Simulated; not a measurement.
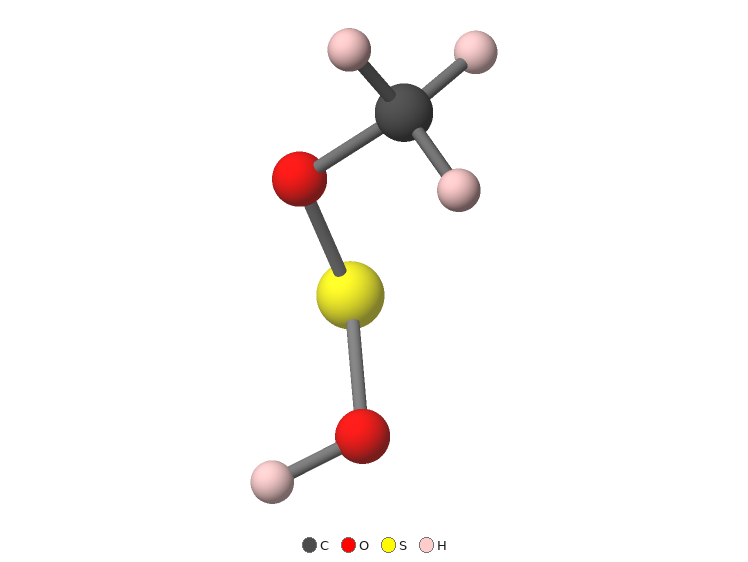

Geometry: atoms displaced at random (about 0.015 Å) from a stationary point of GFN2-xTB. Program: an electronic-structure code.

Tabulate dipole (D) at these levels: PBE-D4/def2-TZVPP; PBE0-D4/def2-TZVPP; SPW92 (LDA)/def2-TZVPP; r2SCAN-D4/def2-TZVPP; revPBE-D4/def2-TZVPP; ωB97M-V/def2-TZVPP.

```
                 level  dipole (D)
     PBE-D4/def2-TZVPP        1.12
    PBE0-D4/def2-TZVPP        1.09
SPW92 (LDA)/def2-TZVPP        1.14
  r2SCAN-D4/def2-TZVPP        1.17
  revPBE-D4/def2-TZVPP        1.13
    ωB97M-V/def2-TZVPP        1.01
```

Run times: 6 timed runs behind this (inputs of 8 atoms) took 0.9 to 4.7 s of wall time each (median 1.5 s), on 8 threads (processor not recorded). The program was a development build.
